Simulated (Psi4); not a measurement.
**Single-point calculation, with input and output: CH$_{3}$Cl$_{3}$Si**

- system: CH$_{3}$Cl$_{3}$Si
- method: PBE0/6-31G*, RKS (Psi4 1.11)

The geometry comes from this level: PBE0-D4/def2-TZVP.

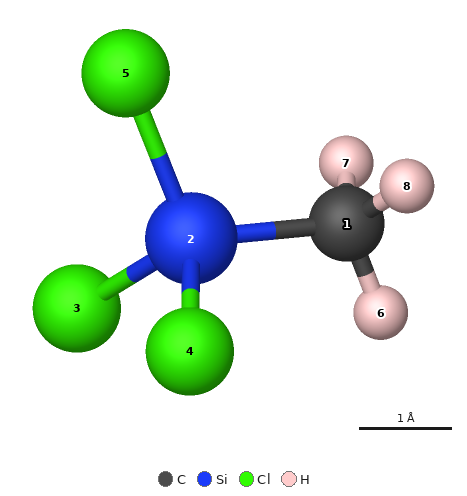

The structure as given in the input (ball-and-stick view, seen at a tilt; atoms are numbered from 1 in the order of the input). Bond lengths as drawn: Cl–Si 2.04 Å, C–H 1.09 Å and C–Si 1.84 Å.

Input file (job.in)
```
memory 1600 MB

molecule {
  C     -0.728900    -0.279600     0.686100
  Si     0.568900     0.197900    -0.528700
  Cl     2.360400    -0.640000    -0.033600
  Cl     0.065900    -0.429500    -2.402200
  Cl     0.801200     2.223000    -0.573800
  H     -0.844500    -1.365200     0.700800
  H     -0.448300     0.061100     1.684800
  H     -1.682600     0.175200     0.410800
  symmetry c1
}

set basis 6-31G*
set scf_type df
set damping_percentage 30

energy_value = energy('pbe0')
```

Run on 1 thread of Intel Xeon (Sapphire Rapids), 16 GiB of memory available, shared host.

Command:
```bash
psi4 job.in job.out -n 1
```

Log
```
Psi4 1.11 release

   => Loading Basis Set <=

    Name: 6-31G*
    Role: ORBITAL
    Keyword: BASIS

         ---------------------------------------------------------
                                   SCF
                              RKS Reference
                        1 Threads,   1525 MiB Core
         ---------------------------------------------------------

  ==> Geometry <==

    Molecular point group: c1
    Full point group: C1

    Geometry (in Angstrom), charge = 0, multiplicity = 1:

       Center              X                  Y                   Z               Mass
    ------------   -----------------  -----------------  -----------------  -----------------
         C           -1.520157985365    -0.559372309168     1.422929277055    12.000000000000
         SI          -0.222357985365    -0.081872309168     0.208129277055    27.976926534650
         CL           1.569142014635    -0.919772309168     0.703229277055    34.968852682000
         CL          -0.725357985365    -0.709272309168    -1.665370722945    34.968852682000
         CL           0.009942014635     1.943227690832     0.163029277055    34.968852682000
         H           -1.635757985365    -1.644972309168     1.437629277055     1.007825032230
         H           -1.239557985365    -0.218672309168     2.421629277055     1.007825032230
         H           -2.473857985365    -0.104572309168     1.147629277055     1.007825032230

  Running in c1 symmetry.

  Rotational constants: A =      0.05864  B =      0.05863  C =      0.04378 [cm^-1]
  Rotational constants: A =   1757.84367  B =   1757.79709  C =   1312.58342 [MHz]
  Nuclear repulsion =  440.297333645516005

  Charge       = 0
  Multiplicity = 1
  Electrons    = 74
  Nalpha       = 37
  Nbeta        = 37

  ==> Algorithm <==

  SCF Algorithm Type is DF.
  DIIS enabled.
  MOM disabled.
  Fractional occupation disabled.
  Guess Type is SAD.
  Energy threshold   = 1.00e-06
  Density threshold  = 1.00e-06
  Integral threshold = 1.00e-12

  ==> Primary Basis <==

  Basis Set: 6-31G*
    Blend: 6-31G*
    Number of shells: 44
    Number of basis functions: 97
    Number of Cartesian functions: 97
    Spherical Harmonics?: false
    Max angular momentum: 2

  ==> DFT Potential <==

   => LibXC <=

    Version 7.1.2

   => Composite Functional: PBE0 <=

    PBE0 Hyb-GGA Exchange-Correlation Functional

    Deriv               =              1
    GGA                 =           TRUE
    Meta                =          FALSE

    Exchange Hybrid     =           TRUE
    MP2 Hybrid          =          FALSE

   => Exchange Functionals <=

    0.7500   Perdew, Burke & Ernzerhof

   => Exact (HF) Exchange <=

    0.2500               HF

   => Correlation Functionals <=

    1.0000   Perdew, Burke & Ernzerhof

   => LibXC Density Thresholds  <==

    XC_HYB_GGA_XC_PBEH:  1.00E-15

   => Molecular Quadrature <=

    Radial Scheme          =       TREUTLER
    Pruning Scheme         =           NONE
    Nuclear Scheme         =       TREUTLER

    Blocking Scheme        =         OCTREE
    BS radius alpha        =              1
    Pruning alpha          =              1
    Radial Points          =             75
    Spherical Points       =            302
    Total Points           =         169818
    Total Blocks           =           1347
    Max Points             =            256
    Max Functions          =             93
    Weights Tolerance      =       1.00E-15

   => Loading Basis Set <=

    Name: (6-31G* AUX)
    Role: JKFIT
    Keyword: DF_BASIS_SCF

  ==> Integral Setup <==

  DFHelper Memory: AOs need 0.052 GiB; user supplied 0.758 GiB.
  SCF_SUBTYPE=INCORE selected. In-core MEM_DF algorithm will be used.
  Using in-core AOs.

  ==> MemDFJK: Density-Fitted J/K Matrices <==

    J tasked:                   Yes
    K tasked:                   Yes
    wK tasked:                   No
    Memory [MiB]:               775
    Algorithm:                 Core
    Schwarz Cutoff:           1E-12
    Mask sparsity (%):       2.8696
    Fitting Condition:        1E-10

   => Auxiliary Basis Set <=

  Basis Set: (6-31G* AUX)
    Blend: CC-PVDZ-JKFIT
    Number of shells: 195
    Number of basis functions: 676
    Number of Cartesian functions: 676
    Spherical Harmonics?: false
    Max angular momentum: 3

  Cached 100.0% of DFT collocation blocks in 0.360 [GiB].

  Minimum eigenvalue in the overlap matrix is 6.1640718568E-03.
  Reciprocal condition number of the overlap matrix is 9.6616048188E-04.
    Using symmetric orthogonalization.

  ==> Pre-Iterations <==

  SCF Guess: Superposition of Atomic Densities via on-the-fly atomic UHF (no occupation information).

   -------------------------
    Irrep   Nso     Nmo
   -------------------------
     A         97      97
   -------------------------
    Total      97      97
   -------------------------

  ==> Iterations <==

                           Total Energy        Delta E     RMS |[F,P]|

   @DF-RKS iter SAD: -1709.39531218287243   -1.70940e+03   0.00000e+00
   @DF-RKS iter   1: -1709.31241079984284    8.29014e-02   6.01622e-03 DIIS/ADIIS
   @DF-RKS iter   2: -1709.30667761946370    5.73318e-03   5.82826e-03 DIIS/ADIIS/DAMP=30%
   @DF-RKS iter   3: -1708.75545128561748    5.51226e-01   6.95987e-04 DIIS/ADIIS/DAMP=30%
   @DF-RKS iter   4: -1709.22632996222819   -4.70879e-01   9.12493e-04 DIIS/ADIIS/DAMP=30%
   @DF-RKS iter   5: -1709.40353744396793   -1.77207e-01   5.30931e-04 DIIS/ADIIS/DAMP=30%
   @DF-RKS iter   6: -1709.44181121244515   -3.82738e-02   3.41472e-04 DIIS/ADIIS/DAMP=30%
   @DF-RKS iter   7: -1709.44083515308012    9.76059e-04   1.52479e-04 DIIS/ADIIS/DAMP=30%
   @DF-RKS iter   8: -1709.46982429459945   -2.89891e-02   9.35915e-05 DIIS/DAMP=30%
   @DF-RKS iter   9: -1709.47546880293817   -5.64451e-03   4.91789e-05 DIIS/DAMP=30%
   @DF-RKS iter  10: -1709.47900644307902   -3.53764e-03   2.01869e-05 DIIS/DAMP=30%
   @DF-RKS iter  11: -1709.48196064398326   -2.95420e-03   8.62575e-06 DIIS/DAMP=30%
   @DF-RKS iter  12: -1709.48300747689518   -1.04683e-03   3.94705e-06 DIIS/DAMP=30%
   @DF-RKS iter  13: -1709.48348179026311   -4.74313e-04   1.75951e-06 DIIS/DAMP=30%
   @DF-RKS iter  14: -1709.48363601323081   -1.54223e-04   8.76575e-08 DIIS/DAMP=30%
   @DF-RKS iter  15: -1709.48380549308331   -1.69480e-04   1.98187e-07 DIIS/DAMP=30%
   @DF-RKS iter  16: -1709.48378459222772    2.09009e-05   3.94852e-07 DIIS/DAMP=30%
   @DF-RKS iter  17: -1709.48383230130321   -4.77091e-05   2.86423e-07 DIIS/DAMP=30%
   @DF-RKS iter  18: -1709.48383620678828   -3.90549e-06   2.62984e-07 DIIS/DAMP=30%
   @DF-RKS iter  19: -1709.48384558747557   -9.38069e-06   9.23602e-08 DIIS/DAMP=30%
   @DF-RKS iter  20: -1709.48383734153185    8.24594e-06   1.15802e-07 DIIS/DAMP=30%
   @DF-RKS iter  21: -1709.48384128704811   -3.94552e-06   2.52591e-08 DIIS/DAMP=30%
   @DF-RKS iter  22: -1709.48383768523104    3.60182e-06   2.36081e-08 DIIS/DAMP=30%
   @DF-RKS iter  23: -1709.48383793720632   -2.51975e-07   3.72026e-09 DIIS/DAMP=30%
  Energy and wave function converged.

  ==> Post-Iterations <==

   Electrons on quadrature grid:
      Ntotal   =   74.0000156050 ; deviation = 1.561e-05

    Orbital Energies [Eh]
    ---------------------

    Doubly Occupied:

       1A   -101.728598     2A   -101.728596     3A   -101.728583
       4A    -66.372723     5A    -10.253969     6A     -9.547142
       7A     -9.547132     8A     -9.547120     9A     -7.280908
      10A     -7.280891    11A     -7.280876    12A     -7.274586
      13A     -7.274581    14A     -7.274572    15A     -7.274516
      16A     -7.274504    17A     -7.274492    18A     -5.436598
      19A     -3.772133    20A     -3.772127    21A     -3.768475
      22A     -0.899969    23A     -0.859212    24A     -0.859197
      25A     -0.755573    26A     -0.551644    27A     -0.469290
      28A     -0.469288    29A     -0.430228    30A     -0.430224
      31A     -0.427537    32A     -0.374557    33A     -0.374554
      34A     -0.350182    35A     -0.350175    36A     -0.346129
      37A     -0.338460

    Virtual:

      38A      0.009064    39A      0.037588    40A      0.037600
      41A      0.071864    42A      0.122506    43A      0.135845
      44A      0.135856    45A      0.209872    46A      0.232480
      47A      0.232487    48A      0.320370    49A      0.371833
      50A      0.371842    51A      0.402551    52A      0.402555
      53A      0.420806    54A      0.491590    55A      0.491596
      56A      0.497715    57A      0.522752    58A      0.522766
      59A      0.537096    60A      0.595875    61A      0.620312
      62A      0.620324    63A      0.675778    64A      0.675809
      65A      0.741103    66A      0.744523    67A      0.744536
      68A      0.807897    69A      0.850763    70A      0.860787
      71A      0.860794    72A      0.867335    73A      0.867671
      74A      0.867677    75A      0.876836    76A      0.876848
      77A      0.886487    78A      0.971989    79A      0.971995
      80A      0.994063    81A      1.021717    82A      1.021725
      83A      1.023791    84A      1.199702    85A      1.234411
      86A      1.324047    87A      1.324084    88A      1.725598
      89A      1.725618    90A      2.185048    91A      2.250766
      92A      2.250816    93A      2.938217    94A      4.178030
      95A      4.292123    96A      4.292192    97A      4.328921

    Final Occupation by Irrep:
              A
    DOCC [    37 ]
    NA   [    37 ]
    NB   [    37 ]

  @DF-RKS Final Energy: -1709.48383793720632

   => Energetics <=

    Nuclear Repulsion Energy =            440.2973336455160052
    One-Electron Energy =               -3237.9241384548481619
    Two-Electron Energy =                1172.5110365919433661
    DFT Exchange-Correlation Energy =     -84.3680697198175551
    Empirical Dispersion Energy =           0.0000000000000000
    VV10 Nonlocal Energy =                  0.0000000000000000
    Total Energy =                      -1709.4838379372063173

Computation Completed

Properties will be evaluated at   0.000000,   0.000000,   0.000000 [a0]

Properties computed using the SCF density matrix

 Multipole Moments:

 ------------------------------------------------------------------------------------
     Multipole            Electronic (a.u.)      Nuclear  (a.u.)        Total (a.u.)
 ------------------------------------------------------------------------------------

 L = 1.  Multiply by 2.5417464519 to convert [e a0] to [Debye]
 Dipole X            :          5.1360186           -5.8010641           -0.6650455
 Dipole Y            :          1.8895796           -2.1345418           -0.2449622
 Dipole Z            :         -4.8074492            5.4298757            0.6224266
 Magnitude           :                                                    0.9432427

 ------------------------------------------------------------------------------------

	total time  =         10 seconds =       0.17 minutes

    Psi4 run time: 0:00:09.68
```

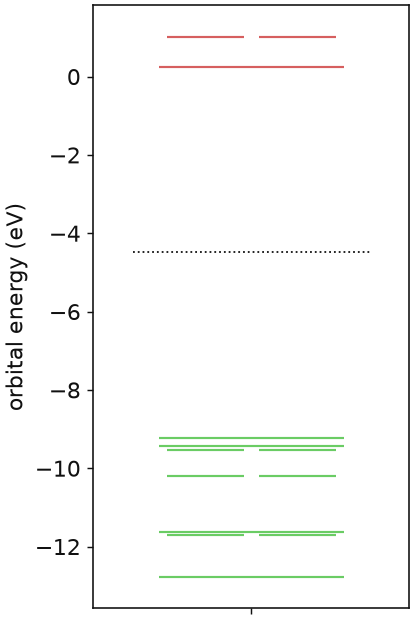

Orbital energies near the frontier; the dotted line parts filled from empty levels, and levels within 0.02 eV of each other stand side by side. Highest filled −9.21 eV, lowest empty 0.25 eV, 9.46 eV apart.

Results in brief

```json
{"quantity": "outcome", "value": "converged"}
{"quantity": "total energy", "value": "−1709.483838 hartree"}
{"quantity": "basis functions", "value": "97"}
{"quantity": "HOMO", "value": "−9.21 eV"}
{"quantity": "LUMO", "value": "0.25 eV"}
{"quantity": "dipole moment", "value": "2.40 D"}
{"quantity": "wall time", "value": "11 s"}
{"quantity": "peak memory", "value": "0.64 GiB"}
```
